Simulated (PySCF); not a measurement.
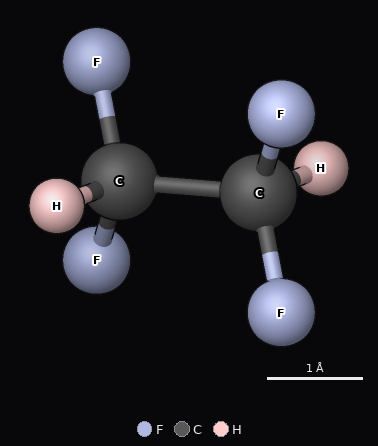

Fig. 1: The structure (ball-and-stick view, seen at a tilt). Bond lengths as drawn: C–C 1.52 Å, C–F 1.34 Å and C–H 1.10 Å.

## C$_{2}$H$_{2}$F$_{4}$: single-point calculation

C$_{2}$H$_{2}$F$_{4}$, computed with PBE/def2-TZVP single-point energy, gas phase (PySCF 2.14.0).

The geometry comes from this level: PBE0-D3(BJ)/def2-SVP.

**Input**
```
{"job": {"xc": "PBE", "basis": "def2-TZVP", "kind": "sp"}, "charge": 0, "multiplicity": 1}
F     -1.268979    -1.192534    -0.041188
C     -0.731097     0.014327     0.200594
F     -1.370619     0.931403    -0.543996
C      0.733365    -0.012045    -0.206719
F      1.373076    -0.928613     0.538296
F      1.271008     1.195065     0.034458
H     -0.839997     0.262665     1.271202
H      0.842299    -0.260858    -1.277213
```

The first line tells a small driver script what to run in PySCF; the rest is the geometry in Å.

Machine: 1 CPU thread, shared host.

Command:
```bash
OMP_NUM_THREADS=1 python <driver script> task.json out
```

**What the program printed**
```
coarse grid: 7760 points
cycle   1  E = -476.3917371310  dE =  8.361e-01  |g| = 8.897e-01  |ddm| = 2.216e+00
cycle   2  E = -476.0320223184  dE =  3.597e-01  |g| = 1.801e+00  |ddm| = 1.247e+00
cycle   3  E = -476.5043656296  dE = -4.723e-01  |g| = 6.938e-02  |ddm| = 8.506e-01
cycle   4  E = -476.5052118412  dE = -8.462e-04  |g| = 2.989e-02  |ddm| = 7.795e-02
cycle   5  E = -476.5054058025  dE = -1.940e-04  |g| = 6.882e-03  |ddm| = 2.971e-02
cycle   6  E = -476.5054130595  dE = -7.257e-06  |g| = 6.768e-04  |ddm| = 4.623e-03
final grid: 79576 points
cycle   7  E = -476.5194583410  dE = -1.225e-04  |g| = 1.119e-02  |ddm| = 4.609e-02
cycle   8  E = -476.5194077176  dE =  5.062e-05  |g| = 2.098e-02  |ddm| = 1.483e-02
cycle   9  E = -476.5194798598  dE = -7.214e-05  |g| = 1.645e-03  |ddm| = 9.501e-03
cycle  10  E = -476.5194802784  dE = -4.186e-07  |g| = 4.375e-04  |ddm| = 1.599e-03
cycle  11  E = -476.5194803138  dE = -3.540e-08  |g| = 4.147e-05  |ddm| = 3.728e-04
cycle  12  E = -476.5194803140  dE = -1.494e-10  |g| = 2.462e-05  |ddm| = 3.419e-05
```

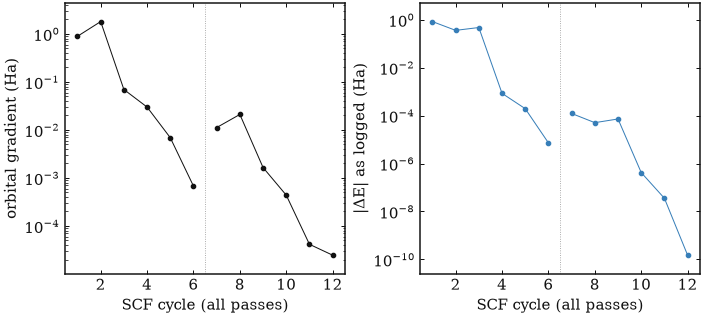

Fig. 2: Convergence of the self-consistent field: orbital gradient and size of the energy change against the SCF cycle. The dotted line marks the change from a coarse to the final integration grid. The first 6 cycles use a coarse grid, the final grid takes over at cycle 7, and the field converges after 12 cycles in all.

```
converged SCF energy = -476.5194803140
```

**Results in brief**

| quantity | value |
| --- | --- |
| outcome | converged |
| total energy | −476.519480 hartree |
| HOMO | −8.02 eV |
| LUMO | 0.54 eV |
| dipole moment | 0.00 D |
| wall time | 12 s |
| peak memory | 0.59 GiB |

Hardware used: one thread of Arm Neoverse V1. The machine was shared with other jobs.
